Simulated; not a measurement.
Single-point calculation, with input and output: Pb

The run: single-point calculation of Pb (Fm-3m, 1 atom in the cell). Method and program: DFT, LDA, PAW with the program's default frozen-core files, scalar-relativistic, no spin polarisation.

Its volume is 0.71 times that of the source entry. It belongs to a series of runs on one base structure; here: volume scaled by 0.711, to set the pressure. Figures and captions count atoms from 1; the log counts them from 0 in places.

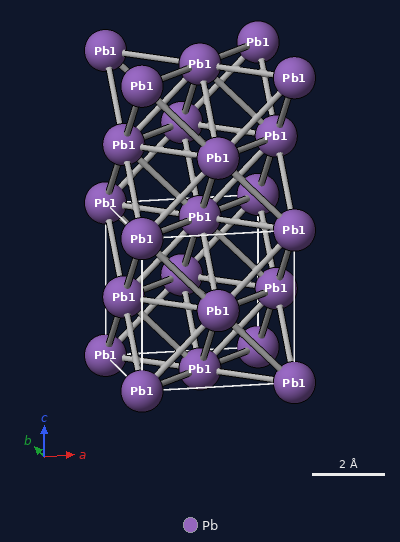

*The structure (ball-and-stick view of the cell 4 times as large as that of the calculation, set on its symmetry axes, repeated 1 × 1 × 2, seen slightly off an axis; atoms are numbered from 1 in the order of the input). An atom can appear more than once, as a periodic image.*

**Input**
```yaml
crystal:
  lattice:
    - [0.0, 2.1792542475, 2.1792542475]
    - [2.1792542475, 0.0, 2.1792542475]
    - [2.1792542475, 2.1792542475, 0.0]
  atoms:
    - { symbol: Pb, position: [0.0, 0.0, 0.0] }
kpoints:
  mp_grid: { grid: [15, 15, 15] }
scf:
  occupations: { method: fermi_dirac, width: 0.1 }
hamiltonian:
  xc: lda
  pseudopotentials: { kind: paw }
output:
  forces: true
  stress: true
  eigenvalues: true
```

Command:
```bash
dft run input.yaml --threads 1 --pin off --max-ram 3584MiB --backend cpu --events-out ev --progress --plain --runs-dir out
```

**What the program printed**
```
Engine: dft, aarch64-unknown-linux-gnu
Pseudopotentials: kind: paw
Pseudopotential: Pb, paw, valence charge 14, recommended cutoff 420 eV (normal), Pb.paw
Functional definition: SPW92
  exchange = slater_x
  correlation = pw_c
Crystal: 1 atoms, lattice volume = 20.699 Å³
Basis set: ecut = 420 eV, 411 PW (Γ)
Bands: 11, of which v1, the nominal top of the filled ones, is band 7 counted from 1 (6 counted from 0)
Symmetry: 48 space group operations
Space group: Fm-3m (ITA 225), of the structure as read, at distance tolerance 2.7e-5 Å
k-points: 120 of 3375
Non-local potential: Pb, projectors of the file, l = 0: 2, l = 1: 2, l = 2: 2, l = 3: 2
PAW form: soft (Blöchl's): semilocal exchange-correlation on the pseudo side does not see the compensation charge
PAW frozen core: Pb, regenerated for the run's functional, and the local potential with it (the file was generated under x = pbe(κ = 0.804, μ = 0.2195149727645171), c = pbe(β = 0.06672455060314922))
PAW one-centre angular grid: Pb, 590 points (default); XC on 64 Gauss nodes
Initial density: superposition of atomic densities (neutral atoms: chi_scale 0, normalization atom), corrected by the library's trained network
Initial wavefunctions: pseudopotential atomic-orbital guess
Functional: x = slater, c = lda
SCF iter   1: F=—  HF=-11601.605851 eV  |F-HF|=—  |Δ(HF+E_count)|=         —  Δρ=7.12e-3  dr2=5.52e-3  ethr=1.77e-3  ⟨swp⟩=5.9  Hψ=9281  notcnv=0
preconditioner: auto → none  [metal: Δε(μ)=0.076 eV  Ē_g=22.051 eV  σ=0.100 eV  W_gap=0.18  n_scr=8 (ndim 8)  ℏωp=30.5 eV  f_vac=0.000  D(μ)=0.36/eV (n_scr^D=0)  sad-step TF]
SCF iter   2: F=—  HF=-11601.604221 eV  |F-HF|=—  |Δ(HF+E_count)|=   1.63e-3  Δρ=4.26e-3  dr2=2.06e-3  ethr=3.94e-5  ⟨swp⟩=1.3  Hψ=2322  notcnv=0
SCF iter   3: F=—  HF=-11601.603507 eV  |F-HF|=—  |Δ(HF+E_count)|=   7.14e-4  Δρ=1.31e-3  dr2=2.69e-4  ethr=1.47e-5  ⟨swp⟩=2.0  Hψ=2104  notcnv=0
SCF iter   4: F=—  HF=-11601.603424 eV  |F-HF|=—  |Δ(HF+E_count)|=   8.36e-5  Δρ=1.63e-4  dr2=3.37e-6  ethr=1.92e-6  ⟨swp⟩=2.2  Hψ=2132  notcnv=0
SCF iter   5: F=—  HF=-11601.603424 eV  |F-HF|=—  |Δ(HF+E_count)|=   7.04e-7  Δρ=2.10e-5  dr2=7.46e-8  ethr=2.41e-8  ⟨swp⟩=2.1  Hψ=2131  notcnv=0
SCF iter   6: F=-11601.603424 eV  HF=-11601.603424 eV  |F-HF|=8.30e-9  |Δ(HF+E_count)|=   1.42e-9  Δρ=7.15e-6  dr2=8.87e-9  ethr=5.33e-10  ⟨swp⟩=4.8  Hψ=7289  notcnv=0
SCF 1 converged in 6 iterations: F = -11601.603424 eV  dr2 = 8.87e-9
  greatest PAW one-centre occupation: 0.979 electrons in one spin orbital (limit 2), on the Pb atom at site 0 (counted from 0), in its partial waves of l = 2
SCF converged after 6 iterations
Free energy (F): -11601.603424 eV
Harris-Foulkes:  -11601.603424 eV  (|F-HF|=8.30e-9)
Internal energy: -11601.591437 eV  (E = F + TS)
E sigma→0 (E₀):  -11601.597431 eV
Entropy (-TS):   -0.011987 eV (-11.987 meV/atom)
Fermi energy:    17.761729 eV
--- Per-component energies (eV) ---
  E_band       = 46.949537
  E_kinetic    = 298.333415
  E_local      = -757.176743  (includes V_loc(G=0)·N_el)
  E_nonlocal   = 354.174740
  E_hartree    = 313.923764
  E_xc         = -223.178509
  E_vxc        = -138.686305  (∫ρ·V_xc dr)
  E_paw        = -10103.138107  (= ΣΔE_a)
  E_vpaw       = -337.546413  (= ΣTr[D̂ρ^β])
  E_aug_tail   = 0.000042  (compensation charges beyond the density's cutoff)
  E_ewald      = -1484.452324
  E_core_change = -0.077714  (= ΣΔE_core)
  E_smearing   = -0.011987  (= −TS)
  E_closure    = -0.000000  (closes the sum)
  Σ components = -11601.603424   (vs F -11601.603424, Δ=0.00e0)
--- Forces (eV/Å), atoms counted from 1 ---
  atom   1  Pb    -0.00000000    -0.00000000     0.00000000
  max |Σ_I F_I| component: 1.58e-30 eV/Å
--- Stress (GPa, compression-positive) ---
       40.769910       0.000000       0.000000
        0.000000      40.769910      -0.000000
       -0.000000       0.000000      40.769910
  P = ⅓ Tr σ = 40.7699 GPa (407.699 kbar)
--- Band table (eV; the first three rows and the last of 120) ---
  k-point 0: bands = ["-0.1482", "-0.1482", "-0.1482", "0.2782", "0.2782", "2.3947", "27.1501", "27.9385", "27.9385", "27.9385", "33.4062"]
  k-point 1: bands = ["-0.1533", "-0.1299", "-0.1299", "0.2752", "0.2752", "2.5185", "26.4113", "27.3262", "27.8427", "27.8427", "33.0379"]
  k-point 2: bands = ["-0.1742", "-0.0861", "-0.0861", "0.2756", "0.2756", "2.8982", "23.8302", "27.4087", "27.5596", "27.5596", "32.2220"]
  k-point 119: bands = ["-0.2344", "-0.0983", "0.0258", "0.3772", "0.7374", "11.3430", "15.0108", "15.4638", "17.9236", "30.3792", "32.3471"]
```

**Results in brief**

| quantity | value |
| --- | --- |
| outcome | converged |
| space group (tolerance 0.01 Å) | Fm-3m (225) |
| electrons treated | 14 |
| free energy | −11601.6034 eV |
| Fermi energy | 17.762 eV |
| pressure | 40.77 GPa |
| largest force (length of the vector) | under 0.001 eV/Å |
| hardware | 1 thread of Arm Neoverse V1, 24 GiB of memory available, shared host |
| wall time | 2 s |
| peak memory | 0.28 GiB |

Spin–orbit coupling is left out, which matters for Pb. The cell is under a pressure of 41 GPa at this level, so it is not at its equilibrium volume.
